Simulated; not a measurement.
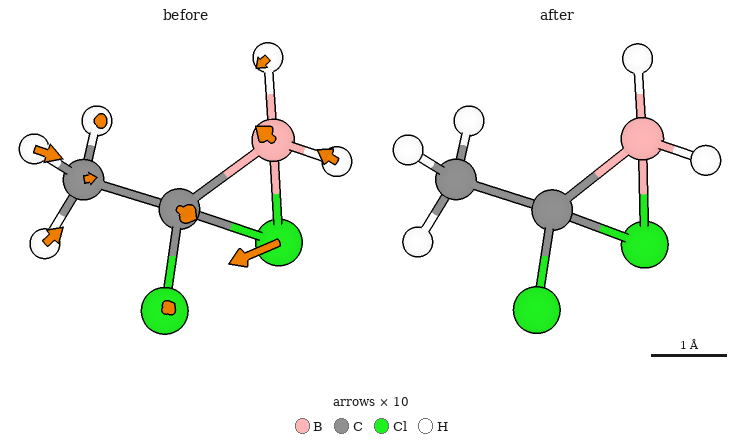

The structure of C2H5BCl2 before (left) and after (right) a relaxation, at one scale. The orange arrows give the displacements, 10 times their true length.

The picture is a ball-and-stick view, seen at a tilt.

The start comes from PBE-D4/def2-SVP.

Theory: RKS PBE0-D4/def2-TZVP. Settings: force threshold 0.005 eV/Å; at most 150 steps.

What changed between the two?

The largest move after the best rigid fit is that of a Cl atom, 0.081 Å. Largest moves by element: Cl 0.081 Å, C 0.045 Å, H 0.042 Å, B 0.038 Å. Near-neighbour distances that change, for instance: C–Cl 2.002 → 1.898 Å, B–Cl 2.084 → 2.109 Å, B–H 1.216 → 1.194 Å, C–H 1.106 → 1.090 Å. Bond angles that change, for instance: C–B–Cl 64.7° → 60.1°, B–C–Cl 70.2° → 74.5°. After 7 accepted moves (8 points after the start) the energy has fallen by 0.062 eV. Largest force component: 0.54 eV/Å at the start, 0.0021 eV/Å at the end. The line search rejected the trial step at point 4 of the run, counted from 0.

Time and hardware: the PBE0-D4/def2-TZVP relaxation behind this (10 atoms in its input) took 34 s of wall time on 4 threads of Arm Neoverse V1. Launch command: `dft run in.yaml --threads 4 --pin off --events-out ev --progress --plain --max-ram 10444MiB`. The host was shared with other jobs. The program was a development build.
